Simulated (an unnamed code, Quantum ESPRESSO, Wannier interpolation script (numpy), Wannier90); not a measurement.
# free-standing square Ru monolayer, spacing 3.288 A: intrinsic Hall effects

Aim: the intrinsic anomalous Hall and Nernst conductivities of free-standing square Ru monolayer, spacing 3.288 A, and how far they are converged.

Program: the unnamed code. Level of theory: PBEsol, plane waves, spinors with spin–orbit coupling; Wannier interpolation. Results are calculated unless marked as measured.

## 1. Set-up

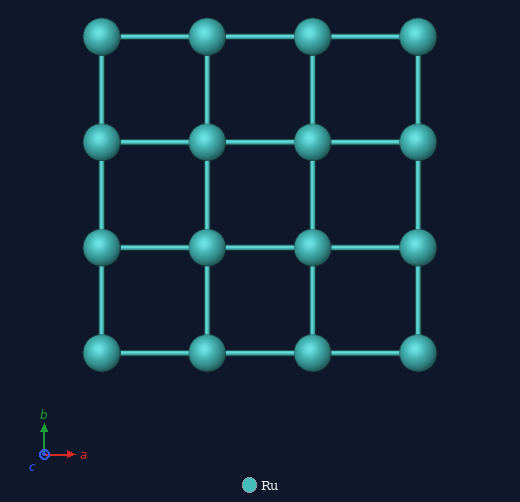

Start, viewed from above; ruthenium teal. 3×3×1 cells are drawn. Some periodic images of atoms are drawn too.

The cell holds 1 atom: 1 Ru. Cell: a = 3.288 Å, b = 3.288 Å, c = 14.000 Å, α = 90.0°, β = 90.0°, γ = 90.0°. model lattice. Vacuum lies along c.

As a file:

```cif
data_structure
_symmetry_space_group_name_H-M 'P 1'
_symmetry_Int_Tables_number 1
_cell_length_a 3.2880
_cell_length_b 3.2880
_cell_length_c 14.0000
_cell_angle_alpha 90.000
_cell_angle_beta 90.000
_cell_angle_gamma 90.000
_cell_volume 151.35
loop_
_atom_site_label
_atom_site_type_symbol
_atom_site_fract_x
_atom_site_fract_y
_atom_site_fract_z
_atom_site_occupancy
Ru1 Ru 0.00000 0.00000 0.50000 1
```

 

## 2. SCF on spinors

Anomalous and spin Hall currents need spin–orbit coupling here, so the states are spinors from the start. The run fixes the density and the energy scale for the windows of the Wannier step. With the coupling on, the direction of the moments lowers the symmetry and decides which components may be finite. A path through the zone is solved too, as a test for the model.

Starting order: parallel moments, majority spin along (0.00, 0.00, 1.00).

File input.yaml:

```yaml
crystal:
  lattice:
    - [3.288, 0.0, 0.0]
    - [0.0, 3.288, 0.0]
    - [0.0, 0.0, 14.0]
  atoms:
    - { symbol: Ru, position: [0.0, 0.0, 0.5], spin: 1.5, spin_axis: [0.0, 0.0, 1.0] }
kpoints:
  mp_grid: { grid: [6, 6, 1] }
  band_path:
    path: [[0.0, 0.0, 0.0], [0.0, 0.5, 0.0], [0.5, 0.5, 0.0], [0.0, 0.0, 0.0]]
    npoints: 15
scf:
  occupations: { method: fermi_dirac, width: 0.05 }
  n_extra_bands: 12
  max_iter: 120
hamiltonian:
  xc: pbesol
  pseudopotentials: { kind: nc_fr }
magnetization:
  noncollinear: true
  spin_orbit: true
basis:
  ecutwfc: 910.0
output:
  write_bands: true
  eigenvalues: true
checkpoint:
  write: ck
```

Launch:

```bash
$ dft run input.yaml --threads 2 --pin off --max-ram 6144MiB --backend cpu --events-out ev --progress --plain --runs-dir out
```

Numbers of over 12 decimals in the logs are rounded to 6 here.

The program printed:

```text
Warning: basis.ecutwfc = 910 eV is below the records' recommended 1142.878222 eV, and the density's cutoff is lower with it unless basis.ecutrho_ratio is high enough to keep the records' density cutoff: compare with a run at a higher cutoff
scf.n_extra_bands = 12 over 16 filled bands (N_el = 16.0): the run solves 28 bands
Engine: dft, aarch64-unknown-linux-gnu
Pseudopotentials: kind: nc_fr
Pseudopotential: Ru, nc_fr, valence charge 16, recommended cutoff 1142.878222 eV (normal), Ru.nc_fr.paw (PseudoDojo's, or run here from an input of PseudoDojo's: the run reads no file of this project's for it)
Functional definition: PBEsol
  exchange = pbesol_x
  correlation = pbesol_c
Crystal: 1 atoms, lattice volume = 151.353 Å³
Basis set: ecut = 910 eV, 9393 PW (Γ)
Bands: 28, of which v1, the nominal top of the filled ones, is band 16 counted from 1 (15 counted from 0)
Symmetry: 8 space group operations + 8 with time reversal
Magnetic group: BNS 123.345 (UNI 1005), of the structure as read, at distance tolerance 5.3e-5 Å
k-points: 10 of 36 (time reversal used)
Projection manifold: j_resolved (fully-relativistic pseudo-atomic orbitals)
Non-local potential: Ru, projectors of the file, l = 0: 2, l = 1: 4, l = 2: 4
Initial density: superposition of atomic densities (neutral atoms: chi_scale 0, normalization atom)
Starting moments: Σ|m| = 1.5 μB on 1 of 1 site
Initial wavefunctions: pseudopotential atomic-orbital guess
Functional: x = pbesol(κ = 0.804, μ = 0.123457), c = pbesol(β = 0.046)
iter 1 solved again at ethr=2.82e-3 eV; its pass at ethr=3.10e-3 eV (dr2=4.51e-1 eV) is discarded
SCF iter   1: F=—  HF=-2743.013137 eV  |F-HF|=—  |Δ(HF+E_count)|=         —  Δρ=3.23e-2  dr2=4.71e-1  dr2_m=3.65e-1  ethr=2.82e-3  |M|=2.55e0 ∫|m|=2.55e0 μB  |m|>n=1.4e-1 m-floor=1.4e-1 τ_xc=0.0e0 mc-row=1.4e-1  β_m=1.00  ⟨swp⟩=1.6  Hψ=2122  notcnv=0
preconditioner: auto → none  [metal: Δε(μ)=0.055 eV  Ē_g=5.245 eV  σ=0.050 eV  W_gap=0.25  n_scr=8 (ndim 8)  ℏωp=8.5 eV  f_vac=0.682  D(μ)=4.01/eV (n_scr^D=28)  sad-step TF]
SCF iter   2: F=—  HF=-2743.368576 eV  |F-HF|=—  |Δ(HF+E_count)|=   3.55e-1  Δρ=1.54e-2  dr2=3.39e-1  dr2_m=8.31e-2  ethr=2.82e-3  |M|=3.08e0 ∫|m|=3.08e0 μB  |m|>n=9.9e-2 m-floor=9.9e-2 τ_xc=5.4e-3 mc-row=9.9e-2 uncertified=32  β_m=1.00  ⟨swp⟩=2.2  Hψ=466  notcnv=0
SCF iter   3: F=—  HF=-2743.347510 eV  |F-HF|=—  |Δ(HF+E_count)|=   2.11e-2  Δρ=5.84e-3  dr2=4.50e-2  dr2_m=4.64e-3  ethr=2.12e-3  |M|=3.13e0 ∫|m|=3.13e0 μB  |m|>n=6.1e-2 m-floor=6.1e-2 τ_xc=1.0e-2 mc-row=6.1e-2 uncertified=546  β_m=1.00  ⟨swp⟩=2.0  Hψ=510  notcnv=0  defer=13
SCF iter   4: F=—  HF=-2743.349001 eV  |F-HF|=—  |Δ(HF+E_count)|=   1.49e-3  Δρ=4.47e-3  dr2=3.13e-2  dr2_m=4.69e-4  ethr=2.81e-4  |M|=3.14e0 ∫|m|=3.14e0 μB  |m|>n=8.4e-2 m-floor=8.4e-2 τ_xc=1.2e-2 mc-row=8.4e-2 uncertified=3588  β_m=1.00  ⟨swp⟩=2.6  Hψ=453  notcnv=0  defer=38
SCF iter   5: F=—  HF=-2743.349659 eV  |F-HF|=—  |Δ(HF+E_count)|=   6.58e-4  Δρ=4.14e-3  dr2=1.86e-2  dr2_m=3.22e-3  ethr=1.96e-4  |M|=3.13e0 ∫|m|=3.14e0 μB  |m|>n=5.6e-3 m-floor=6.2e-3 τ_xc=1.8e-2 mc-row=6.2e-3 uncertified=15849  β_m=0.30  ⟨swp⟩=2.7  Hψ=437  notcnv=0  defer=38
Mixer restart at iter 5: flushing history
spin-set hold released at iteration 5 (site moments contracting): the magnetisation degrees of freedom join the quasi-Newton model from the next iteration; the mixer history was flushed
SCF iter   6: F=—  HF=-2743.345514 eV  |F-HF|=—  |Δ(HF+E_count)|=   4.15e-3  Δρ=1.73e-3  dr2=3.13e-3  dr2_m=8.94e-4  ethr=1.16e-4  |M|=3.14e0 ∫|m|=3.14e0 μB  |m|>n=2.6e-2 m-floor=2.6e-2 τ_xc=1.8e-2 mc-row=2.6e-2 uncertified=14550  β_m=0.39  ⟨swp⟩=2.7  Hψ=475  notcnv=0  defer=38
SCF iter   7: F=—  HF=-2743.344914 eV  |F-HF|=—  |Δ(HF+E_count)|=   6.00e-4  Δρ=5.14e-4  dr2=3.45e-4  dr2_m=1.68e-4  ethr=1.96e-5  |M|=3.14e0 ∫|m|=3.14e0 μB  |m|>n=1.2e-2 m-floor=1.2e-2 τ_xc=1.9e-2 mc-row=1.2e-2 uncertified=12484  β_m=0.38  ⟨swp⟩=2.5  Hψ=419  notcnv=0  defer=38
SCF iter   8: F=—  HF=-2743.344932 eV  |F-HF|=—  |Δ(HF+E_count)|=   1.82e-5  Δρ=2.50e-4  dr2=1.00e-5  dr2_m=6.33e-5  ethr=2.16e-6  |M|=3.14e0 ∫|m|=3.14e0 μB  |m|>n=5.0e-3 m-floor=5.1e-3 τ_xc=2.1e-2 mc-row=5.1e-3 uncertified=10344  β_m=0.69  ⟨swp⟩=2.0  Hψ=321  notcnv=0  defer=38
SCF iter   9: F=—  HF=-2743.345128 eV  |F-HF|=—  |Δ(HF+E_count)|=   1.96e-4  Δρ=6.36e-5  dr2=5.90e-7  dr2_m=3.27e-6  ethr=6.28e-8  |M|=3.14e0 ∫|m|=3.14e0 μB  |m|>n=0.0e0 m-floor=0.0e0 τ_xc=2.5e-2 mc-row=0.0e0 uncertified=5351  β_m=0.84  ⟨swp⟩=3.6  Hψ=518  notcnv=0  defer=38
SCF iter  10: F=—  HF=-2743.345133 eV  |F-HF|=—  |Δ(HF+E_count)|=   4.46e-6  Δρ=1.41e-5  dr2=8.98e-8  dr2_m=1.09e-7  ethr=6.25e-10  |M|=3.14e0 ∫|m|=3.14e0 μB  |m|>n=0.0e0 m-floor=0.0e0 τ_xc=2.7e-2 mc-row=0.0e0 uncertified=806  β_m=0.84  ⟨swp⟩=11.3  Hψ=1745  notcnv=0
SCF iter  11: F=—  HF=-2743.345133 eV  |F-HF|=—  |Δ(HF+E_count)|=   5.77e-8  Δρ=7.32e-6  dr2=1.20e-8  dr2_m=2.28e-8  ethr=5.61e-10  |M|=3.14e0 ∫|m|=3.14e0 μB  |m|>n=0.0e0 m-floor=0.0e0 τ_xc=2.7e-2 mc-row=0.0e0 uncertified=410  β_m=0.92  ⟨swp⟩=4.6  Hψ=738  notcnv=0
SCF iter  12: F=-2743.345133 eV  HF=-2743.345133 eV  |F-HF|=4.91e-10  |Δ(HF+E_count)|=   1.96e-8  Δρ=1.34e-6  dr2=8.43e-10  dr2_m=9.68e-10  ethr=7.51e-11  |M|=3.14e0 ∫|m|=3.14e0 μB  |m|>n=0.0e0 m-floor=0.0e0 τ_xc=2.7e-2 mc-row=0.0e0 uncertified=444  ⟨swp⟩=4.7  Hψ=882  notcnv=0
SCF 1 converged in 12 iterations: F = -2743.345133 eV  dr2 = 8.43e-10
NSCF: frozen V_eff on 46 k-points
SCF converged after 12 iterations
Magnetization: |M| = 3.1354 μB,  M = (-0.0000, +0.0000, +3.1354) μB
Absolute magnetization: 3.1388 μB (∫|m|)
  site 0: m = (+0.0000, +0.0000, +2.8645) μB, |m| = 2.8645 μB  (R = 1.36 Å)
Free energy (F): -2743.345133 eV
Harris-Foulkes:  -2743.345133 eV  (|F-HF|=4.91e-10)
Internal energy: -2743.322912 eV  (E = F + TS)
E sigma→0 (E₀):  -2743.334023 eV
Entropy (-TS):   -0.022221 eV (-22.221 meV/atom)
Fermi energy:    -1.928037 eV
--- Per-component energies (eV) ---
  E_band       = -439.932371
  E_kinetic    = 888.983432
  E_local      = -6226.309171  (includes V_loc(G=0)·N_el)
  E_nonlocal   = 203.854962
  E_hartree    = 2533.847874
  E_xc         = -456.837534
  E_vxc        = -374.157015  (∫ρ·V_xc dr)
  E_ewald      = 313.137525
  E_smearing   = -0.022221  (= −TS)
  E_closure    = 0.000000  (closes the sum)
  Σ components = -2743.345133   (vs F -2743.345133, Δ=0.00e0)
--- Band table (eV; the first three rows and the last of 10) ---
  k-point 0: bands = [... 12 lower, -3.4141, -3.2807, -3.0118, -2.7827, -1.7628, -1.3991, -1.2493, -0.7026, ... 8 higher]
  k-point 1: bands = [... 12 lower, -3.6513, -3.3019, -2.9403, -2.7939, -1.7605, -1.6616, -1.2897, -0.8945, ... 8 higher]
  k-point 2: bands = [... 12 lower, -3.2457, -3.1469, -2.6371, -2.2999, -1.7168, -1.4221, -1.2467, -1.2353, ... 8 higher]
  k-point 9: bands = [... 12 lower, -2.9155, -2.2638, -2.2343, -2.0135, -1.1240, -0.3291, 2.2645, 2.5233, ... 8 higher]
```

It took 43 s on 2 threads of Arm Neoverse V2, shared host; peak memory 0.96 GiB.

In the SCF lines HF is the Harris–Foulkes energy and dr2 the Hartree energy of the density residual, in eV; the loop may stop once dr2 is under the threshold and the program's other checks hold. Hψ counts applications of the Hamiltonian.

Numbers from this step:

```yaml
fermi_energy: -1.928 eV
magnetization: 3.135 μB
```

Spin moment about the atom, smooth weight 0.5 Å wide by atom:

| atom | x (μB) | y (μB) | z (μB) | size |
| --- | --- | --- | --- | --- |
| Ru1 | 0.00 | 0.00 | 2.31 | 2.31 |

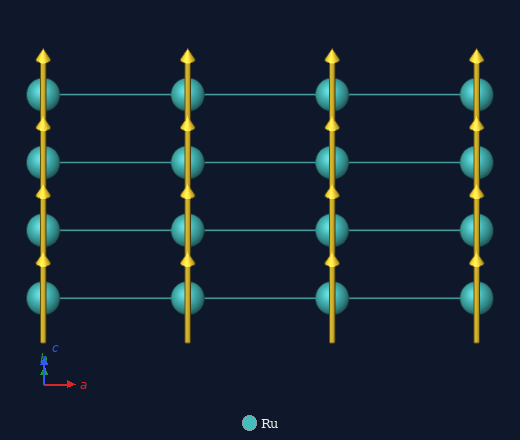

Spin moment about the atom, smooth weight 0.5 Å wide as arrows, the longest 2.31 μB. 3×3×1 cells are drawn. Some periodic images of atoms are drawn too.

The run ends ferromagnetic, in the typed pattern.

The cutoff lies under the one recommended for these potentials, to save time; total energies need not be converged at it.

## 3. Wannier functions

Hall sums need up to millions of k-points, far too many to solve directly. Wannier functions carry the Hamiltonian from a coarse mesh to any point. States in the frozen window are kept exactly on the mesh, and the wide outer window gives the s and p orbitals states to project on.

Trial orbitals: Ru 5s, Ru 5p and Ru 4d (18 spinor functions). The windows are counted from the Fermi energy of the run before: outer to 38.0 eV above it, frozen to 3.0 eV.

input.yaml, the sections that differ from step 2:

```yaml
kpoints:
  mp_grid: { grid: [6, 6, 1] }
checkpoint:
  read: ck
  post_process_only: true
output:
  wannier:
    kmesh: [4, 4, 1]
    projections:
      - { species: Ru, l: s, shell: 5 }
      - { species: Ru, l: p, shell: 5 }
      - { species: Ru, l: d, shell: 4 }
    seedname: w
    disentanglement:
      window: [-5.35, 36.07]
      frozen_window: [-5.35, 1.07]
      conv_tol: 1.0e-07
      mix: 1.0
    minimise: true
    conv_tol: 1.0e-05
    max_iter: 1500
    write_tb: true
    ahc: { kmesh: [16, 16, 1], sigma_tolerance_s_per_cm: 10.0 }
# crystal, scf, hamiltonian, magnetization, basis: as in step 2
```

The program printed:

```text
[...]
Ru: the file doesn't list 5p, so it is added from the neutral free atom
[...]
Crystal: 1 atoms, lattice volume = 151.353 Å³
Basis set: ecut = 910 eV, 9393 PW (Γ)
Bands: 28, of which v1, the nominal top of the filled ones, is band 16 counted from 1 (15 counted from 0)
Symmetry: 8 space group operations + 8 with time reversal
[...]
k-points: 10 of 36 (time reversal used)
Projection manifold: j_resolved (fully-relativistic pseudo-atomic orbitals)
[...]
Stability of the state it starts from, as read at its close in the noncollinear treatment: not read negative (Ritz values of 1 − χ₀K, real part plus size of imaginary part, from 0.53 to 0.70, by its mixing steps under the symmetry group of the SCF that read it)
Starting moments: Σ|m| = 1.5 μB on 1 of 1 site; this step starts from the density that it was given
[...]
NSCF: frozen V_eff on 10 k-points
SCF 1: post-processed at a frozen density
[...]
WARN: eigensolver did not converge (k=5): 1 band(s) unlocked after 2 eigensolves, warm-restarted (20 sweeps on the last) at ethr=1.80e-12 eV (storage-precision floor; scheduled 1.00e-12 eV) (lowest unlocked band 27, counted from 0; max residual 8.72e-6 eV among the unlocked bands, 8.72e-6 eV over every band; other slots of this pass that fall short are told together in one closing line; warning suppressed until the next SCF loop or pass starts)
the Wannier pass solved 8 of the 16 points of its mesh, and has the states at the others by symmetry: states obtained by the crystal's operations at points that were solved too leave a residual of 1.93e-13 eV (read by the count's bands and the next), within 3.33e-5 eV
[...]
post-processed at a frozen density (a non-self-consistent diagonalisation pass)
Frozen density: held to its close (this run's Kohn–Sham map moves it by 1.003 times the closing residual that it is held to, a close tighter than 2.5e-8 e/Å³ being held as that figure; up to 4 times is held)
Magnetization: |M| = 3.1354 μB,  M = (+0.0000, -0.0000, +3.1354) μB
Absolute magnetization: 3.1388 μB (∫|m|)
  site 0: m = (+0.0000, +0.0000, +2.8645) μB, |m| = 2.8645 μB  (R = 1.36 Å)
Free energy (F): -2743.345133 eV
[...]
Internal energy: -2743.322912 eV  (E = F + TS)
E sigma→0 (E₀):  -2743.334023 eV
Entropy (-TS):   -0.022221 eV (-22.221 meV/atom)
Fermi energy:    -1.928037 eV
[...]
--- Band table (eV; the first three rows and the last of 10) ---
  k-point 0: bands = [... 12 lower, -3.4141, -3.2807, -3.0118, -2.7827, -1.7628, -1.3991, -1.2493, -0.7026, ... 8 higher]
  k-point 1: bands = [... 12 lower, -3.6513, -3.3019, -2.9403, -2.7939, -1.7605, -1.6616, -1.2897, -0.8945, ... 8 higher]
  k-point 2: bands = [... 12 lower, -3.2457, -3.1469, -2.6371, -2.2999, -1.7168, -1.4221, -1.2467, -1.2353, ... 8 higher]
  k-point 9: bands = [... 12 lower, -2.9155, -2.2638, -2.2343, -2.0135, -1.1240, -0.3291, 2.2645, 2.5233, ... 8 higher]
Wannier search: line search 1 of at most 1500: gauge-dependent spread (as the search counts it) 11.9859593 Å², largest recent change 2.3e0 Å² and fall left 4.0e-2 Å² against conv_tol 1.0e-5 Å², 0 stops escaped
WARN: <dir> by an estimate from the overlaps, the levels of the selected subspace lie 0.034 eV from the frozen bands on average, midway between mesh points. Up to 0.02 eV counts as a good interpolation. More projections, another frozen window or a finer output.wannier.kmesh can bring them closer
WARN: <dir> 2 periodic images of 2 elements of H(R) lie 4.88e-4 to 1.95e-3 Å beyond their element's nearest image, near the 9.77e-4 Å window within which an element is shared among its images; whether they share it moves the interpolated H(k) by 1.8e-2 eV (Frobenius norm, root mean square over the Brillouin zone); at the model's own mesh points H(k) does not change
```

Elapsed: 4.7 min, on 2 threads; peak memory 2.3 GiB.

Read from the output:

* gauge-invariant spread: 18.23 Å²
* total spread: 23.32 Å²
* line searches of the spread: 68
* subspace iterations: 51
* mean miss of frozen states between mesh points: 0.03408 eV

w.ahc.toml

```text
mesh = [16, 16, 1]
sigma_tolerance_s_per_cm = 10.0
# the errors of sigma are of its sum over the zone: they say nothing of the Wannier model that is summed
dis_n_iter = 51
dis_converged = true
minimise_n_iter = 68
minimise_converged = true
minimise_end = "settled"
b_vectors_match_mmn = true
fermi_source = "both-meshes"

[[fermi]]
fermi_ev = -1.9396
sigma_source = "wannier-interpolation"
sigma_s_per_cm = [-0.1069, -0.1057, -135.1059]

[fermi.scan]
fermi_ev = -1.9396
bz_sum = "stratified"
sigma_s_per_cm = [-0.1069, -0.1057, -135.1059]
sigma_error_s_per_cm = [0.0165, 0.0212, 6.2395]
stratified_sigma_s_per_cm = [-0.1069, -0.1057, -135.1059]
stratified_standard_error_s_per_cm = [0.0165, 0.0212, 6.2395]
near_crossing_error_s_per_cm = 7.6039
filled_states_min_max = [7, 9]
cells_refined = 16

[fermi.scan.terms_ang2]
omega_bar = [0.0000, 0.0000, 0.0010]
d_a = [0.0006, 0.0006, 0.0408]
d_d = [0.0000, 0.0000, 0.7982]
```

The run warns that some states missed the solver's threshold; the test on the path below shows whether that reached the model.

[end of part 1 of 3]

[Logs and program files are shortened in this print: banners, set-up blocks, solver, clock and traceback lines can be left out without a mark of their own.]

[Logs are printed without paths, hosts, clocks, repeated set-up lines and the standing remarks that a program may print on its own settings, such as how far it seeks lower states.]

[Hosts, paths, dates, database ids (printed as entryN), source tags and the programs' standing remarks are cut or masked in the printed files.]

[Where a cell is said to come from a database of computed structures, the database is the Materials Project.]

[Lattice constants of own cells that a recipe calls measured were typed without a cited source.]

[This study's Quantum ESPRESSO runs used version 7.5.]
